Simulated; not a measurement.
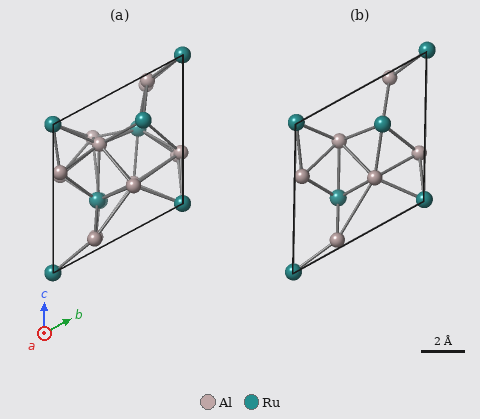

The structure of solid Al₂Ru (built on the K2O-143 type type) before (left) and after (right) a relaxation, at one scale.

The picture is a ball-and-stick view of the cell of the calculation, reduced to other axes, seen along the a axis. Lengths and directions refer to the drawn axes.

Case: shaken.

Computed with DFT, PBEsol, plane waves, PAW.

Input
```yaml
crystal:
  lattice:
    - [6.0695114006, -0.0066714677, -0.050107635]
    - [-0.0070404905, 7.1224844616, -0.035812726]
    - [-0.0534887493, 3.522261306, 5.9292066844]
  atoms:
    - { symbol: Al, position: [0.0203073171, 0.3470801469, 0.6945816872] }
    - { symbol: Al, position: [0.2741247498, 0.088855559, 0.5844891866] }
    - { symbol: Al, position: [0.2636872872, 0.6310546899, 0.3168720152] }
    - { symbol: Al, position: [0.0577752169, 0.9329717302, 0.3520455964] }
    - { symbol: Al, position: [0.2541914647, 0.3139191228, 0.0670221443] }
    - { symbol: Al, position: [0.0282105851, 0.7696930378, 0.9276223245] }
    - { symbol: Ru, position: [0.2486286935, 0.6683417423, 0.6783356182] }
    - { symbol: Ru, position: [0.054129029, 0.3206899152, 0.3238713262] }
    - { symbol: Ru, position: [0.2968541821, 0.0016044132, 0.0005481012] }
    - { symbol: Al, position: [0.5373497287, 0.3519943034, 0.6649122388] }
    - { symbol: Al, position: [0.823349142, 0.0797799279, 0.6025441867] }
    - { symbol: Al, position: [0.7772809419, 0.6510712647, 0.297220214] }
    - { symbol: Al, position: [0.5089338406, 0.9573264243, 0.3163493805] }
    - { symbol: Al, position: [0.7816664042, 0.2975001521, 0.0837615052] }
    - { symbol: Al, position: [0.5474533479, 0.7002041399, 0.9446692933] }
    - { symbol: Ru, position: [0.7881178061, 0.7040522491, 0.6022504635] }
    - { symbol: Ru, position: [0.5267077575, 0.3307412087, 0.3303005425] }
    - { symbol: Ru, position: [0.7494338064, 0.0027711524, 0.0029090596] }
kpoints:
  mp_grid: { grid: [4, 4, 4] }
hamiltonian:
  xc: pbesol
scf:
  occupations: { method: fermi_dirac, width: 0.05 }
relax:
  f_tol: 0.01
  cell: {}
  max_steps: 120
output:
  write_density: true
  write_potential: true
  elf: true
  volumetric_format: npy
```

**Summarise the run.**

After 5 accepted moves (6 points after the start) the energy has fallen by 233 meV per atom. The largest force component goes from 4.5 to 0.0003 eV/Å. Pressure: 8.81 GPa at the start and 0.01 GPa at the end. The SCF was repeated once at an unchanged geometry on a basis and grid sized afresh for the cell, which shifted the energy by 0.1 meV per atom at most. The atom that moves furthest relative to the cell is Ru16 (0.32 Å along [−1 −2 −3]). By element the largest moves are Ru 0.32 Å, Al 0.30 Å. The volume changes by +0.5 %, with a 6.070 → 6.071 Å (0.0 %), b 6.897 → 7.010 Å (+1.6 %), c 6.967 → 7.011 Å (+0.6 %), α 61.8° → 60.0°, β 89.2° → 90.0°, γ 89.1° → 90.0°. Near-neighbour distances that change, for instance: Al14–Ru16 3.111 → 2.542 Å, Al6–Al14 3.327 → 2.836 Å, Al5–Al10 3.178 → 2.820 Å, Al5–Al6 3.188 → 2.836 Å. New bonds form: Al14–Ru16 (3.11 → 2.54 Å). The space group (tolerance 0.01 Å) goes from P1 (No. 1) to P-62m (No. 189). The run took 92 s on 1 × NVIDIA H100 80GB HBM3 with 2 threads of AMD EPYC 7R13 Processor (Zen 3) (shared host), peak memory 1.4 GiB.
